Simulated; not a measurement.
**NaCl (001) on Al(100): work function and capacitance**

How does NaCl (001) on Al(100) act as a gate dielectric or work-function layer?

Method: plane-wave DFT, PBE, built-in PAW (set soft_1); PAW set soft_1, in the first sound run; inputs show where later runs differ.

**1. Set-up**

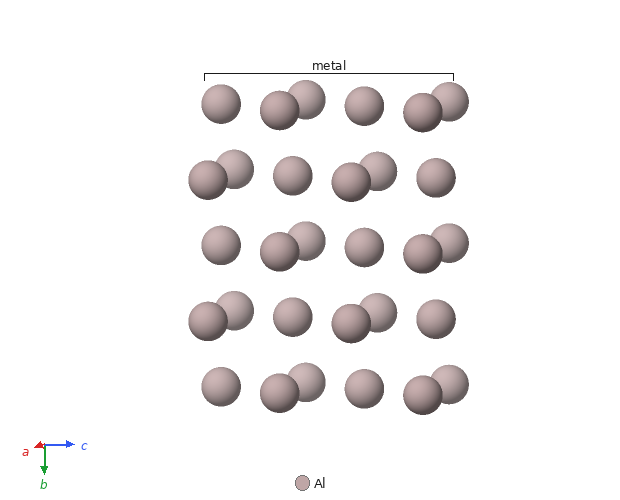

The starting structure, seen from the side, with the c axis across the page (aluminium light grey). 1×2×1 cells are drawn. Some periodic images of atoms are drawn too.

The cell holds 8 atoms: 8 Al. Cell: a = 3.988 Å, b = 3.988 Å, c = 24.150 Å, α = 90.0°, β = 90.0°, γ = 90.0°. Vacuum lies along c.

**2. The bare metal**

The metal alone, strained to the film's lattice, gives the work function from which the change is counted. The dipole correction removes the false field that a one-sided slab makes across the periodic vacuum, so each face gets a flat vacuum level of its own.

input.yaml reads:

```yaml
crystal:
  lattice:
    - [3.98808225, 0.0, 0.0]
    - [0.0, 3.98808225, 0.0]
    - [0.0, 0.0, 24.1503384518]
  atoms:
    - { symbol: Al, position: [0.0, 0.5, 0.3726655847] }
    - { symbol: Al, position: [0.5, 0.0, 0.3726655847] }
    - { symbol: Al, position: [0.0, 0.0, 0.4575551949] }
    - { symbol: Al, position: [0.5, 0.5, 0.4575551949] }
    - { symbol: Al, position: [0.0, 0.5, 0.5424448051] }
    - { symbol: Al, position: [0.5, 0.0, 0.5424448051] }
    - { symbol: Al, position: [0.0, 0.0, 0.6273344153] }
    - { symbol: Al, position: [0.5, 0.5, 0.6273344153] }
kpoints:
  mp_grid: { grid: [8, 8, 1] }
hamiltonian:
  xc: pbe
  pseudopotentials: { kind: paw, paw: { folder: soft_1 } }
scf:
  occupations: { method: fermi_dirac, width: 0.1 }
  convergence: { dr2_threshold: 1.0e-09 }
efield:
  axis: 3
  dipole_correction: true
  ramp_position: 0.97
  ramp_width: 0.06
relax:
  f_tol: 0.01
  max_steps: 90
  constraints: [{ sites: [0, 1, 2, 3] }]
output:
  write_potential: true
  write_density: true
  volumetric_format: npy
```

The run is started by

```sh
dft run input.yaml --threads 4 --pin off --max-ram 8192MiB --backend cpu --events-out ev --progress --plain --runs-dir out
```

Numbers of over 12 decimals in the logs are rounded to 6 here.

Output:

```text
Engine: dft, x86_64-unknown-linux-gnu
Pseudopotentials: kind: paw
Pseudopotential: Al, paw, valence charge 3, recommended cutoff 420 eV (normal), soft_1/Al.paw
Functional definition: PBE
  parameter kappa = 0.804
  parameter beta = 0.066725
  exchange = pbe_x(kappa = kappa, mu = beta*pi^2/3)
  correlation = pbe_c(beta = beta)
Crystal: 8 atoms, lattice volume = 384.106 Å³
Basis set: ecut = 420 eV, 7505 PW (Γ), exchange–correlation on 54×54×324 points (8 copies of the dense FFT grid, shifted against one another)
Bands: 20, of which v1, the nominal top of the filled ones, is band 12 counted from 1 (11 counted from 0)
Symmetry: 16 space group operations
k-points: 15 of 64
Non-local potential: Al, projectors of the file, l = 0: 2, l = 1: 2, l = 2: 1
PAW form: soft (Blöchl's): semilocal exchange-correlation on the pseudo side does not see the compensation charge
PAW one-centre angular grid: Al, 110 points (default); XC on 64 Gauss nodes
Initial density: superposition of atomic densities (neutral atoms: chi_scale 0, normalization atom)
Initial wavefunctions: pseudopotential atomic-orbital guess
Functional: x = pbe(κ = 0.804, μ = 0.219515), c = pbe(β = 0.066725)
SCF iter   1: F=—  HF=-4299.504897 eV  |F-HF|=—  |Δ(HF+E_count)|=         —  Δρ=1.64e-2  dr2=8.33e0  ethr=3.10e-3  p=0.000 e·Å  D=7.18e-14 V/Å  ΔV_dip=-0.00 eV  dr2_dipole=7.64e-7  V_vac-E_F(+/−)=6.54/6.54 eV  ⟨swp⟩=8.5  Hψ=2118  notcnv=0
efield: sawtooth ramp at fractional position 0.9700 (set: `efield.ramp_position`, or a place that a band, a saddle search or an elastic batch's reference lends), width 0.0600; the density the first Hamiltonian is built on has a dipole p = 0.000 e·Å; the dipole correction subtracts the counter field D = 7.18e-14 V/Å, which shifts the + side's vacuum level by -0.00 eV against the − side's; the planar-averaged density in the ramp window peaks in size at 2.8e-8 e/Å³
preconditioner: auto → LDOS  [metal: Δε(μ)=0.070 eV  Ē_g=6.367 eV  σ=0.100 eV  W_gap=0.17  n_scr=32 (ndim 8)  ℏωp=9.3 eV  f_vac=0.517  D(μ)=3.05/eV (n_scr^D=8)  β→1.0]
SCF iter   2: F=—  HF=-4298.345275 eV  |F-HF|=—  |Δ(HF+E_count)|=    1.16e0  Δρ=7.82e-3  dr2=1.08e0  ethr=3.10e-3  p=-0.000 e·Å  D=-1.68e-5 V/Å  ΔV_dip=0.00 eV  dr2_dipole=1.14e-6  V_vac-E_F(+/−)=3.90/3.90 eV  ⟨swp⟩=3.9  Hψ=785  notcnv=0  defer=1
SCF iter   3: F=—  HF=-4298.252466 eV  |F-HF|=—  |Δ(HF+E_count)|=   9.28e-2  Δρ=1.55e-3  dr2=7.17e-2  ethr=3.10e-3  p=-0.000 e·Å  D=-1.63e-5 V/Å  ΔV_dip=0.00 eV  dr2_dipole=1.84e-6  V_vac-E_F(+/−)=4.51/4.51 eV  ⟨swp⟩=3.5  Hψ=670  notcnv=0
SCF iter   4: F=—  HF=-4298.242138 eV  |F-HF|=—  |Δ(HF+E_count)|=   1.03e-2  Δρ=2.45e-4  dr2=7.79e-4  ethr=2.99e-4  p=-0.000 e·Å  D=-2.55e-5 V/Å  ΔV_dip=0.00 eV  dr2_dipole=2.22e-10  V_vac-E_F(+/−)=4.32/4.32 eV  ⟨swp⟩=2.3  Hψ=481  notcnv=0
SCF iter   5: F=—  HF=-4298.242101 eV  |F-HF|=—  |Δ(HF+E_count)|=   3.75e-5  Δρ=6.12e-5  dr2=2.39e-5  ethr=3.25e-6  p=0.000 e·Å  D=5.96e-6 V/Å  ΔV_dip=-0.00 eV  dr2_dipole=8.63e-8  V_vac-E_F(+/−)=4.28/4.28 eV  ⟨swp⟩=2.5  Hψ=544  notcnv=0
SCF iter   6: F=—  HF=-4298.242146 eV  |F-HF|=—  |Δ(HF+E_count)|=   4.53e-5  Δρ=7.92e-6  dr2=1.15e-6  ethr=9.95e-8  p=-0.000 e·Å  D=-6.56e-6 V/Å  ΔV_dip=0.00 eV  dr2_dipole=4.53e-8  V_vac-E_F(+/−)=4.27/4.27 eV  ⟨swp⟩=2.5  Hψ=532  notcnv=0
SCF iter   7: F=—  HF=-4298.242197 eV  |F-HF|=—  |Δ(HF+E_count)|=   5.07e-5  Δρ=3.24e-6  dr2=2.76e-7  ethr=4.79e-9  p=0.000 e·Å  D=6.59e-6 V/Å  ΔV_dip=-0.00 eV  dr2_dipole=1.14e-8  V_vac-E_F(+/−)=4.27/4.27 eV  ⟨swp⟩=2.2  Hψ=473  notcnv=0
SCF iter   8: F=—  HF=-4298.242197 eV  |F-HF|=—  |Δ(HF+E_count)|=   5.79e-8  Δρ=7.18e-7  dr2=2.85e-9  ethr=1.15e-9  p=-0.000 e·Å  D=-1.08e-7 V/Å  ΔV_dip=0.00 eV  dr2_dipole=6.91e-11  V_vac-E_F(+/−)=4.27/4.27 eV  ⟨swp⟩=2.3  Hψ=429  notcnv=0
SCF iter   9: F=-4298.242197 eV  HF=-4298.242197 eV  |F-HF|=8.40e-10  |Δ(HF+E_count)|=   1.57e-8  Δρ=9.72e-8  dr2=6.92e-11  ethr=4.17e-12  p=-0.000 e·Å  D=-6.38e-8 V/Å  ΔV_dip=0.00 eV  dr2_dipole=3.34e-13  V_vac-E_F(+/−)=4.27/4.27 eV  ⟨swp⟩=9.1  Hψ=1842  notcnv=0
SCF 1 converged in 9 iterations: F = -4298.242197 eV  dr2 = 6.92e-11
  greatest PAW one-centre occupation: 0.476 electrons in one spin orbital (limit 2), on the Al atom at site 7 (counted from 0), in its partial waves of l = 0
relax step   1: F+E_penalty+E_count = -4298.24219662 eV  Δ(F+E_penalty+E_count) = +0.000e0 eV  max|allowed force component| = 7.017e-2 eV/Å  Δτ_max = 0.0000 Å  (9 SCF iters, accepted)
Initial density: handed on by an earlier stage of this run
Initial wavefunctions: those handed on with the density
iter 1 solved again at ethr=1.84e-5 eV; its pass at ethr=3.10e-3 eV (dr2=4.41e-3 eV) is discarded
SCF iter   1: F=—  HF=-4298.243869 eV  |F-HF|=—  |Δ(HF+E_count)|=         —  Δρ=3.51e-4  dr2=4.32e-3  ethr=1.84e-5  p=-0.000 e·Å  D=-6.38e-8 V/Å  ΔV_dip=0.00 eV  dr2_dipole=5.03e-4  V_vac-E_F(+/−)=4.27/4.27 eV  ⟨swp⟩=1.5  Hψ=1100  notcnv=0
efield: sawtooth ramp at fractional position 0.9700 (set: `efield.ramp_position`, or a place that a band, a saddle search or an elastic batch's reference lends), width 0.0600; the density the first Hamiltonian is built on has a dipole p = -0.000 e·Å; the dipole correction subtracts the counter field D = -6.38e-8 V/Å, which shifts the + side's vacuum level by +0.00 eV against the − side's; the planar-averaged density in the ramp window peaks in size at 1.7e-7 e/Å³
preconditioner: auto → LDOS  [metal: Δε(μ)=0.018 eV  Ē_g=6.136 eV  σ=0.100 eV  W_gap=0.04  n_scr=32 (ndim 8)  ℏωp=9.3 eV  f_vac=0.536  D(μ)=3.31/eV (n_scr^D=8)  β→1.0]
SCF iter   2: F=—  HF=-4298.243403 eV  |F-HF|=—  |Δ(HF+E_count)|=   4.66e-4  Δρ=2.52e-4  dr2=1.62e-3  ethr=1.80e-5  p=-0.000 e·Å  D=-8.57e-5 V/Å  ΔV_dip=0.00 eV  dr2_dipole=9.84e-5  V_vac-E_F(+/−)=4.27/4.27 eV  ⟨swp⟩=2.3  Hψ=413  notcnv=0
SCF iter   3: F=—  HF=-4298.243269 eV  |F-HF|=—  |Δ(HF+E_count)|=   1.34e-4  Δρ=4.01e-5  dr2=2.22e-5  ethr=6.76e-6  p=0.001 e·Å  D=3.16e-4 V/Å  ΔV_dip=-0.01 eV  dr2_dipole=3.53e-7  V_vac-E_F(+/−)=4.26/4.27 eV  ⟨swp⟩=2.7  Hψ=464  notcnv=0
SCF iter   4: F=—  HF=-4298.243282 eV  |F-HF|=—  |Δ(HF+E_count)|=   1.33e-5  Δρ=8.93e-6  dr2=1.00e-6  ethr=9.24e-8  p=0.001 e·Å  D=3.21e-4 V/Å  ΔV_dip=-0.01 eV  dr2_dipole=3.02e-8  V_vac-E_F(+/−)=4.26/4.27 eV  ⟨swp⟩=2.3  Hψ=512  notcnv=0
SCF iter   5: F=—  HF=-4298.243334 eV  |F-HF|=—  |Δ(HF+E_count)|=   5.14e-5  Δρ=2.63e-6  dr2=5.66e-8  ethr=4.19e-9  p=0.001 e·Å  D=3.44e-4 V/Å  ΔV_dip=-0.01 eV  dr2_dipole=1.27e-11  V_vac-E_F(+/−)=4.26/4.27 eV  ⟨swp⟩=2.3  Hψ=452  notcnv=0
SCF iter   6: F=—  HF=-4298.243334 eV  |F-HF|=—  |Δ(HF+E_count)|=   5.48e-8  Δρ=6.80e-7  dr2=2.21e-9  ethr=2.36e-10  p=0.001 e·Å  D=3.50e-4 V/Å  ΔV_dip=-0.01 eV  dr2_dipole=2.33e-11  V_vac-E_F(+/−)=4.26/4.27 eV  ⟨swp⟩=2.5  Hψ=513  notcnv=0
SCF iter   7: F=-4298.243334 eV  HF=-4298.243334 eV  |F-HF|=1.05e-9  |Δ(HF+E_count)|=   1.21e-8  Δρ=1.15e-7  dr2=1.43e-10  ethr=4.17e-12  p=0.001 e·Å  D=3.53e-4 V/Å  ΔV_dip=-0.01 eV  dr2_dipole=1.23e-11  V_vac-E_F(+/−)=4.26/4.27 eV  ⟨swp⟩=8.3  Hψ=1732  notcnv=0
SCF 2 converged in 7 iterations: F = -4298.243334 eV  dr2 = 1.43e-10
  greatest PAW one-centre occupation: 0.477 electrons in one spin orbital (limit 2), on the Al atom at site 7 (counted from 0), in its partial waves of l = 0
relax step   2: F+E_penalty+E_count = -4298.24333392 eV  Δ(F+E_penalty+E_count) = -1.137e-3 eV  max|allowed force component| = 1.555e-2 eV/Å  Δτ_max = 0.0175 Å  (7 SCF iters, accepted)
SCF iter   1: F=—  HF=-4298.243382 eV  |F-HF|=—  |Δ(HF+E_count)|=         —  Δρ=8.16e-5  dr2=1.81e-4  ethr=1.61e-5  p=0.001 e·Å  D=3.53e-4 V/Å  ΔV_dip=-0.01 eV  dr2_dipole=5.34e-6  V_vac-E_F(+/−)=4.26/4.27 eV  ⟨swp⟩=2.2  Hψ=743  notcnv=0
efield: sawtooth ramp at fractional position 0.9700 (set: `efield.ramp_position`, or a place that a band, a saddle search or an elastic batch's reference lends), width 0.0600; the density the first Hamiltonian is built on has a dipole p = 0.001 e·Å; the dipole correction subtracts the counter field D = 3.53e-4 V/Å, which shifts the + side's vacuum level by -0.01 eV against the − side's; the planar-averaged density in the ramp window peaks in size at 1.8e-7 e/Å³
preconditioner: auto → LDOS  [metal: Δε(μ)=0.019 eV  Ē_g=6.140 eV  σ=0.100 eV  W_gap=0.05  n_scr=32 (ndim 8)  ℏωp=9.3 eV  f_vac=0.537  D(μ)=3.29/eV (n_scr^D=8)  β→1.0]
SCF iter   2: F=—  HF=-4298.243357 eV  |F-HF|=—  |Δ(HF+E_count)|=   2.45e-5  Δρ=5.64e-5  dr2=9.19e-5  ethr=7.54e-7  p=0.001 e·Å  D=3.77e-4 V/Å  ΔV_dip=-0.01 eV  dr2_dipole=7.35e-6  V_vac-E_F(+/−)=4.26/4.27 eV  ⟨swp⟩=2.3  Hψ=583  notcnv=0
SCF iter   3: F=—  HF=-4298.243372 eV  |F-HF|=—  |Δ(HF+E_count)|=   1.41e-5  Δρ=9.63e-6  dr2=1.03e-6  ethr=3.83e-7  p=0.001 e·Å  D=2.87e-4 V/Å  ΔV_dip=-0.01 eV  dr2_dipole=3.64e-8  V_vac-E_F(+/−)=4.26/4.27 eV  ⟨swp⟩=2.3  Hψ=419  notcnv=0
SCF iter   4: F=—  HF=-4298.243420 eV  |F-HF|=—  |Δ(HF+E_count)|=   4.86e-5  Δρ=2.42e-6  dr2=8.49e-8  ethr=4.27e-9  p=0.001 e·Å  D=2.80e-4 V/Å  ΔV_dip=-0.01 eV  dr2_dipole=5.79e-10  V_vac-E_F(+/−)=4.26/4.27 eV  ⟨swp⟩=2.1  Hψ=509  notcnv=0
SCF iter   5: F=—  HF=-4298.243420 eV  |F-HF|=—  |Δ(HF+E_count)|=   4.49e-8  Δρ=5.82e-7  dr2=2.53e-9  ethr=3.54e-10  p=0.001 e·Å  D=2.74e-4 V/Å  ΔV_dip=-0.01 eV  dr2_dipole=3.63e-11  V_vac-E_F(+/−)=4.26/4.27 eV  ⟨swp⟩=2.5  Hψ=473  notcnv=0
SCF iter   6: F=-4298.243420 eV  HF=-4298.243420 eV  |F-HF|=1.33e-9  |Δ(HF+E_count)|=   9.34e-9  Δρ=1.66e-7  dr2=1.48e-10  ethr=4.17e-12  p=0.001 e·Å  D=2.72e-4 V/Å  ΔV_dip=-0.01 eV  dr2_dipole=7.24e-12  V_vac-E_F(+/−)=4.26/4.27 eV  ⟨swp⟩=8.2  Hψ=1701  notcnv=0
SCF 3 converged in 6 iterations: F = -4298.243420 eV  dr2 = 1.48e-10
relax step   3: F+E_penalty+E_count = -4298.24342028 eV  Δ(F+E_penalty+E_count) = -8.636e-5 eV  max|allowed force component| = 6.664e-4 eV/Å  Δτ_max = 0.0058 Å  (6 SCF iters, accepted)
NSCF: frozen V_eff on 15 k-points
the band table was solved once a step of the walk had ended and its energy, with any forces and stress, was formed, with the checks that follow a solve (2102 applications of the Hamiltonian). They found nothing against the state; the energy, forces and stress were not computed again (output.eigenvalues in the input reference)
SCF converged after 6 iterations
Free energy (F): -4298.243420 eV
Harris-Foulkes:  -4298.243420 eV  (|F-HF|=1.33e-9)
Internal energy: -4298.135311 eV  (E = F + TS)
E sigma→0 (E₀):  -4298.189366 eV
Entropy (-TS):   -0.108109 eV (-13.514 meV/atom)
Fermi energy:    -0.050741 eV
Dipole field:    D = 0.000270 V/Å  (p = 0.000573 e·Å, saw-weighted, corrected)
Work function:   Φ+ = 4.2633 eV   Φ− = 4.2698 eV
Levels:          The Fermi level and band energies are counted from a zero that moves with the ramp; work functions are not
--- Per-component energies (eV) ---
  E_band       = -98.326537
  E_kinetic    = 171.854410
  E_local      = -5658.413044  (includes V_loc(G=0)·N_el)
  E_nonlocal   = 81.253103
  E_hartree    = 2780.697314
  E_xc         = -296.424878
  E_vxc        = -226.461657  (∫ρ·V_xc dr)
  E_paw        = -3755.155955  (= ΣΔE_a)
  E_vpaw       = -27.954045  (= ΣTr[D̂ρ^β])
  E_aug_tail   = -0.000019  (compensation charges beyond the density's cutoff)
  E_efield     = 0.000000  (sawtooth field / dipole correction)
  E_vefield    = -0.000005  (∫n·V_field dr)
  E_ewald      = 2378.053758
  E_smearing   = -0.108109  (= −TS)
  E_closure    = -0.000000  (closes the sum)
  Σ components = -4298.243420   (vs F -4298.243420, Δ=0.00e0)
--- Forces (eV/Å), atoms counted from 1 ---
  atom   1  Al     0.00000000    -0.00000000    -0.04902361
  atom   2  Al     0.00000000     0.00000000    -0.04902361
  atom   3  Al    -0.00000000     0.00000000     0.04815706
  atom   4  Al    -0.00000000     0.00000000     0.04815706
  atom   5  Al     0.00000000     0.00000000     0.00020187
  atom   6  Al     0.00000000     0.00000000     0.00020187
  atom   7  Al     0.00000000    -0.00000000     0.00066643
  atom   8  Al     0.00000000     0.00000000     0.00066643
  max |Σ_I F_I| component: 3.50e-6 eV/Å
--- Band table (eV; the first three rows and the last of 15) ---
  k-point 0: bands = [... 8 lower, -1.1123, -0.9551, -0.9374, 0.4516, 0.4689, 0.8208, 0.8208, 1.2190, ... 4 higher]
  k-point 1: bands = [... 8 lower, -0.9799, -0.7795, -0.5590, 0.4985, 0.9017, 0.9529, 1.3519, 1.9727, ... 4 higher]
  k-point 2: bands = [... 8 lower, -1.6400, -0.5824, -0.3913, 0.4960, 0.9817, 1.3493, 1.7349, 2.4203, ... 4 higher]
  k-point 14: bands = [... 8 lower, -2.8184, -2.8184, -2.8107, -2.8107, -0.0695, -0.0695, -0.0636, -0.0636, ... 4 higher]
--- Relaxed structure (3 steps of the walk, 3 accepted, 0 SCFs on fresh bases) ---
  F+E_penalty+E_count = -4298.24342028 eV   max|allowed force component| = 6.664e-4 eV/Å
  atoms:
    - { symbol: Al, position: [0.0, 0.5, 0.3726655847] }
    - { symbol: Al, position: [0.5, 0.0, 0.3726655847] }
    - { symbol: Al, position: [0.0, 0.0, 0.457555] }
    - { symbol: Al, position: [0.5, 0.5, 0.457555] }
    - { symbol: Al, position: [0, 0.5, 0.542098] }
    - { symbol: Al, position: [0.5, 0, 0.542098] }
    - { symbol: Al, position: [0, 0, 0.627821] }
    - { symbol: Al, position: [0.5, 0.5, 0.627821] }
```

Wall time 6.1 s (4 threads of Intel Xeon Platinum 8559C (Emerald Rapids), shared host); peak memory 0.63 GiB.

Step by step:

| step | energy less that of the first step (eV) | largest force component (eV/Å) |
| --- | --- | --- |
| 1 | 0.0000 | 0.0702 |
| 2 | -0.0011 | 0.0155 |
| 3 | -0.0012 | 0.0007 |

Forces are held to the 16 operations that the run works with; a distortion that breaks them can't arise in this run.

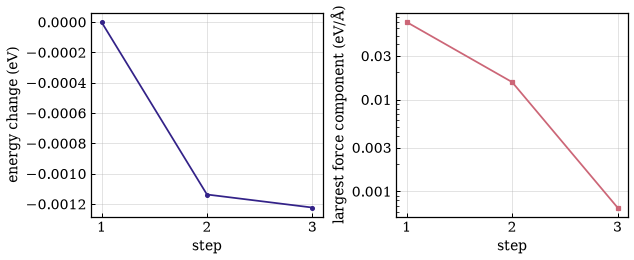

Energy and largest force along the relaxation.

The atoms that moved most (Å):

| atom | dx | dy | dz | length |
| --- | --- | --- | --- | --- |
| Al7 | 0.000 | 0.000 | 0.012 | 0.012 |
| Al8 | 0.000 | 0.000 | 0.012 | 0.012 |
| Al5 | 0.000 | 0.000 | -0.008 | 0.008 |
| Al6 | 0.000 | 0.000 | -0.008 | 0.008 |

Final coordinates:

```cif
data_structure
_symmetry_space_group_name_H-M 'P 1'
_symmetry_Int_Tables_number 1
_cell_length_a 3.9881
_cell_length_b 3.9881
_cell_length_c 24.1503
_cell_angle_alpha 90.000
_cell_angle_beta 90.000
_cell_angle_gamma 90.000
_cell_volume 384.11
loop_
_atom_site_label
_atom_site_type_symbol
_atom_site_fract_x
_atom_site_fract_y
_atom_site_fract_z
_atom_site_occupancy
Al1 Al 0.00000 0.50000 0.37267 1
Al2 Al 0.50000 0.00000 0.37267 1
Al3 Al 0.00000 0.00000 0.45756 1
Al4 Al 0.50000 0.50000 0.45756 1
Al5 Al 0.00000 0.50000 0.54210 1
Al6 Al 0.50000 0.00000 0.54210 1
Al7 Al 0.00000 0.00000 0.62782 1
Al8 Al 0.50000 0.50000 0.62782 1
```

This step gave:

```yaml
energy_at_zero_smearing: -4298.1894 eV
work_function_upper_face: 4.263 eV
dipole_along_the_normal: 5.73e-4 e·Å
```

Running mean over 2.05 and then 2.82 Å of the planar mean; the ramp of the sawtooth is left out. Table of electron's electrostatic potential energy less the Fermi level by z:

| z (Å) | electron's electrostatic potential energy less the Fermi level (eV) |
| --- | --- |
| 4 | 4.27 |
| 6 | 3.95 |
| 8 | -0.224 |
| 10 | -3.99 |
| 12 | -4.16 |
| 14 | -4.01 |
| 16 | -0.670 |
| 18 | 3.81 |
| 20 | 4.26 |

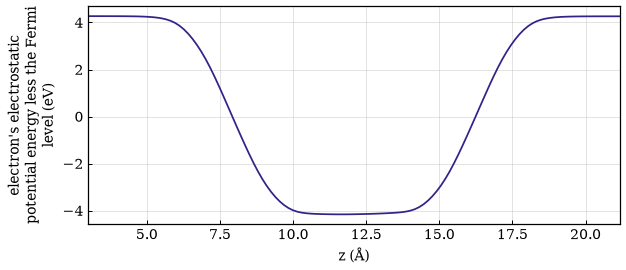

Electron's electrostatic potential energy less the Fermi level, plotted against z.

The relaxation took 3 steps and lowered the energy by 0.0012 eV; the largest force on the free atoms ends at 6.7e-4 eV/Å.

The work function of the upper face is 4.26 eV.

(Part 1 of 5 ends here.)

[Logs are printed without paths, hosts, clocks, repeated set-up lines and the standing remarks that a program may print on its own settings, such as how far it seeks lower states.]

[Hosts, paths, dates, database ids (printed as entryN), source tags and the programs' standing remarks are cut or masked in the printed files.]

[Maps of the electrostatic potential energy from the program leave out the sawtooth potential of an applied field or a dipole correction, so their vacuum need not be flat; planar profiles and work functions include it.]
